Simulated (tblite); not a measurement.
# C5H10O2 (tetrahydrofurfuryl alcohol): IPEA1-xTB

What is the energy change on altering one bond length of C5H10O2 (tetrahydrofurfuryl alcohol) at IPEA1-xTB? 

The results are computed with tblite 0.8.0.

11 further runs of the same task are left out: 11 set aside as unsound or not needed.

**1. The structure to begin with**

The species is C5H10O2 (17 atoms), meant as a singlet with charge 0. As SMILES, `OCC1CCCO1`. The shape is that of a GFN2-xTB optimisation. This is one conformer, not always the lowest.

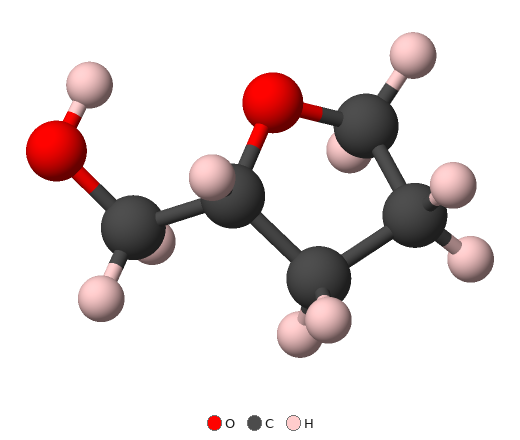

The structure, seen from a chosen angle (oxygen red, carbon dark grey, hydrogen pink).

**2. Energy and gradient at IPEA1-xTB**

File run.py:

```python
import json
import numpy as np
from tblite.interface import Calculator

symbols = ["O", "C", "C", "C", "C", "C", "O", "H", "H", "H", "H", "H", "H", "H", "H", "H", "H"]
numbers = np.array([8, 6, 6, 6, 6, 6, 8, 1, 1, 1, 1, 1, 1, 1, 1, 1, 1])
positions = np.array([
    [0.727840, -2.348940, -1.494500],
    [0.416140, -0.982040, -1.520620],
    [0.706590, -0.319120, -0.167660],
    [0.390980, 1.186130, -0.156470],
    [-0.415440, 1.367260, 1.130240],
    [-1.078600, -0.001640, 1.263900],
    [-0.102000, -0.928350, 0.838650],
    [0.356280, -2.707740, -0.677460],
    [-0.646210, -0.835160, -1.771560],
    [1.030820, -0.531250, -2.303100],
    [1.749980, -0.524960, 0.102640],
    [1.294680, 1.790030, -0.175210],
    [-0.217000, 1.441370, -1.025790],
    [0.250480, 1.539730, 1.976000],
    [-1.136970, 2.178280, 1.071430],
    [-1.970990, -0.062360, 0.623210],
    [-1.356590, -0.261240, 2.286300],
]) / 0.5291772  # angstrom to bohr

tb = Calculator("IPEA1-xTB", numbers, positions, charge=0, uhf=0)
tb.set("accuracy", 0.1)
tb.add("spin-polarization", 1.0)
result = tb.singlepoint()

print(f"Total energy: {result.get('energy') * 627.5095:.8f} kcal/mol")
eps = np.atleast_2d(result.get("orbital-energies")) * 27.211386
occ = np.atleast_2d(result.get("orbital-occupations"))
filled = occ.sum(axis=0) if eps.shape[0] == 1 else occ[0]
homo = np.nonzero(filled > 0.5)[0].max()
print(f"HOMO {eps[0, homo]:.4f} eV")
if homo + 1 < eps.shape[1]:
    print(f"LUMO {eps[0, homo + 1]:.4f} eV, gap {eps[0, homo + 1] - eps[0, homo]:.4f} eV")
mu = result.get("dipole") * 2.541746
print(f"dipole: {np.linalg.norm(mu):.4f} D, components " + " ".join(f"{c:.4f}" for c in mu))
q = result.get("charges")
g = result.get("gradient")
print("atom     charge      dE/dx        dE/dy        dE/dz   (Eh/bohr)")
for i, s in enumerate(symbols):
    print(f"{s:<2}{i + 1:<3} {q[i]:9.4f} {g[i, 0]:12.7f} {g[i, 1]:12.7f} {g[i, 2]:12.7f}")
print(f"gradient norm {np.linalg.norm(g):.6f} Eh/bohr")
out = {k: np.asarray(result.get(k)).tolist() for k in ("energy", "gradient", "charges", "dipole", "orbital-energies", "orbital-occupations")}
out.update(symbols=symbols, positions=(positions * 0.529177210903).tolist())
json.dump(out, open("results.json", "w"))
```

Run with:

```sh
$ python run.py
```

Standard output:

```text
------------------------------------------------------------
  cycle        total energy    energy error   density error
------------------------------------------------------------
      1     -27.06070578726  -2.7389936E+01   3.4078209E-01
      2     -27.20374520854  -1.4303942E-01   2.0508673E-01
      3     -27.13037817149   7.3367037E-02   8.2803295E-02
      4     -27.23000550279  -9.9627331E-02   1.1723443E-02
      5     -27.23202484044  -2.0193376E-03   4.4918337E-03
      6     -27.23232561646  -3.0077603E-04   7.6161436E-04
      7     -27.23233505279  -9.4363225E-06   3.0193651E-04
      8     -27.23233552611  -4.7332628E-07   1.4860661E-04
      9     -27.23233572295  -1.9683302E-07   4.8441267E-05
     10     -27.23233573034  -7.3968991E-09   1.4936754E-05
     11     -27.23233573312  -2.7813023E-09   2.3651267E-06
     12     -27.23233573324  -1.1434054E-10   8.4306558E-07
------------------------------------------------------------

 total:                                   0.130 sec
Total energy: -17088.54937980 kcal/mol
HOMO -11.4057 eV
LUMO -6.0078 eV, gap 5.3980 eV
dipole: 3.5010 D, components -1.1978 3.1874 0.8141
atom     charge      dE/dx        dE/dy        dE/dz   (Eh/bohr)
O 1     -0.3419   -0.0015236    0.0002256   -0.0054315
C 2      0.0454    0.0020549   -0.0000638    0.0015318
C 3      0.0668   -0.0038108    0.0033331    0.0028178
C 4     -0.0344    0.0021064    0.0034456   -0.0035506
C 5     -0.0363   -0.0001060    0.0034185    0.0030736
C 6      0.0516    0.0043718   -0.0005942   -0.0038068
O 7     -0.2794   -0.0040376   -0.0000310    0.0062285
H 8      0.2091    0.0005839    0.0038346    0.0013974
H 9      0.0311   -0.0012125   -0.0029534   -0.0006467
H 10     0.0424    0.0012131   -0.0014044   -0.0013361
H 11     0.0436    0.0010324   -0.0021612    0.0011584
H 12     0.0334   -0.0016386   -0.0003386   -0.0001632
H 13     0.0353   -0.0000902   -0.0019775    0.0005534
H 14     0.0325   -0.0000091   -0.0010887   -0.0010463
H 15     0.0328    0.0010746   -0.0007002    0.0006242
H 16     0.0304   -0.0004832   -0.0010893   -0.0019439
H 17     0.0374    0.0004745   -0.0018550    0.0005400
gradient norm 0.016479 Eh/bohr
```

Run time: 0.74 s. Hardware: 1 thread of Intel Xeon at 2.50GHz (Skylake/Cascade Lake), shared host.

**3. The distorted shape**

File geom.xyz:

```xyz
17

O     -0.106908    -2.184261    -1.710749
C     -0.418608    -0.817361    -1.736869
C     -0.128158    -0.154441    -0.383909
C     -0.443768     1.350809    -0.372719
C     -1.250188     1.531939     0.913991
C     -1.913348     0.163039     1.047651
O     -0.936748    -0.763671     0.622401
H     -0.478468    -2.543061    -0.893709
H     -1.480958    -0.670481    -1.987809
H      0.196072    -0.366571    -2.519349
H      1.749980    -0.524960     0.102640
H      0.459932     1.954709    -0.391459
H     -1.051748     1.606049    -1.242039
H     -0.584268     1.704409     1.759751
H     -1.971718     2.342959     0.855181
H     -2.805738     0.102319     0.406961
H     -2.191338    -0.096561     2.070051
```

File calc.py:

```python
import json
import numpy as np
from tblite.interface import Calculator
from tblite.interface import symbols_to_numbers

symbols = list(map(str, np.loadtxt("geom.xyz", skiprows=2, usecols=0, dtype=str, ndmin=1)))
numbers = np.array(symbols_to_numbers(symbols))
positions = np.loadtxt("geom.xyz", skiprows=2, usecols=(1, 2, 3), ndmin=2) / 0.5291772

tb = Calculator("IPEA1-xTB", numbers, positions, charge=0, uhf=0)
tb.set("verbosity", 0)
tb.set("accuracy", 0.1)
tb.add("spin-polarization", 1.0)
wfn = tb.singlepoint()

print(f"Energy: {wfn.get('energy'):.8f} Eh")
eps = np.atleast_2d(wfn.get("orbital-energies")) * 27.211386
occ = np.atleast_2d(wfn.get("orbital-occupations"))
filled = occ.sum(axis=0) if eps.shape[0] == 1 else occ[0]
homo = np.nonzero(filled > 0.5)[0].max()
print(f"HOMO {eps[0, homo]:.4f} eV")
if homo + 1 < eps.shape[1]:
    print(f"LUMO {eps[0, homo + 1]:.4f} eV, gap {eps[0, homo + 1] - eps[0, homo]:.4f} eV")
mu = wfn.get("dipole") * 2.541746
print(f"Dipole moment: {np.linalg.norm(mu):.4f} D, components " + " ".join(f"{c:.4f}" for c in mu))
q = wfn.get("charges")
g = wfn.get("gradient")
print("atom     charge      dE/dx        dE/dy        dE/dz   (Eh/bohr)")
for i, s in enumerate(symbols):
    print(f"{s:<2}{i + 1:<3} {q[i]:9.4f} {g[i, 0]:12.7f} {g[i, 1]:12.7f} {g[i, 2]:12.7f}")
print(f"gradient norm {np.linalg.norm(g):.6f} Eh/bohr")
out = {k: np.asarray(wfn.get(k)).tolist() for k in ("energy", "gradient", "charges", "dipole", "orbital-energies", "orbital-occupations")}
out.update(symbols=symbols, positions=(positions * 0.529177210903).tolist())
json.dump(out, open("results.json", "w"))
```

Run with:

```sh
$ python calc.py
```

Standard output:

```text
Energy: -27.07612882 Eh
HOMO -11.2273 eV
LUMO -7.7957 eV, gap 3.4317 eV
Dipole moment: 4.7917 D, components -3.2313 3.4896 0.5845
atom     charge      dE/dx        dE/dy        dE/dz   (Eh/bohr)
O 1     -0.3397    0.0016191   -0.0023336   -0.0024154
C 2      0.0510   -0.0272238    0.0096575   -0.0107473
C 3      0.0864   -0.0043016    0.0156149   -0.0227977
C 4     -0.0319   -0.0115700    0.0107146   -0.0111428
C 5     -0.0345   -0.0000427    0.0030814    0.0030982
C 6      0.0535    0.0006441   -0.0038688   -0.0094899
O 7     -0.2550   -0.0350474   -0.0113188    0.0378948
H 8      0.1994    0.0000092    0.0035630    0.0017676
H 9      0.0510   -0.0009687   -0.0056778   -0.0065729
H 10     0.0359    0.0019458   -0.0012736   -0.0015981
H 11    -0.0373    0.0779435   -0.0148652    0.0207142
H 12     0.0231   -0.0006199   -0.0006620    0.0001597
H 13     0.0461   -0.0008602    0.0008439    0.0024411
H 14     0.0324    0.0000567   -0.0010188   -0.0008266
H 15     0.0376    0.0008809   -0.0002477    0.0009507
H 16     0.0388   -0.0031209    0.0000668   -0.0017460
H 17     0.0430    0.0006557   -0.0022759    0.0003106
gradient norm 0.109047 Eh/bohr
```

Run time: 0.47 s. Hardware: 1 thread of Intel Xeon at 2.50GHz (Skylake/Cascade Lake), shared host.

**4. Results**

Level: IPEA1-xTB.

| quantity | value |
| --- | --- |
| first shape: total energy | -27.23234 Eh |
| first shape: dipole moment | 3.50 D |
| first shape: HOMO energy | -11.41 eV |
| first shape: LUMO energy | -6.01 eV |
| first shape: HOMO–LUMO gap | 5.40 eV |
| first shape: largest force on an atom | 0.382 eV/Å |
| distorted shape: total energy | -27.07613 Eh |
| distorted shape: dipole moment | 4.79 D |
| distorted shape: HOMO energy | -11.23 eV |
| distorted shape: LUMO energy | -7.80 eV |
| distorted shape: HOMO–LUMO gap | 3.43 eV |
| distorted shape: largest force on an atom | 4.217 eV/Å |
| energy change with the C3–H11 bond stretched from 1.097 to 1.975 Å | 4.251 eV |

With the C3–H11 bond stretched from 1.097 to 1.975 Å the energy rises by 4.25 eV (98 kcal/mol). The first shape isn't relaxed at this level, so the change isn't measured from a minimum. The largest force (first shape) is 0.38 eV/Å: the shape isn't a stationary point for this species at this level.
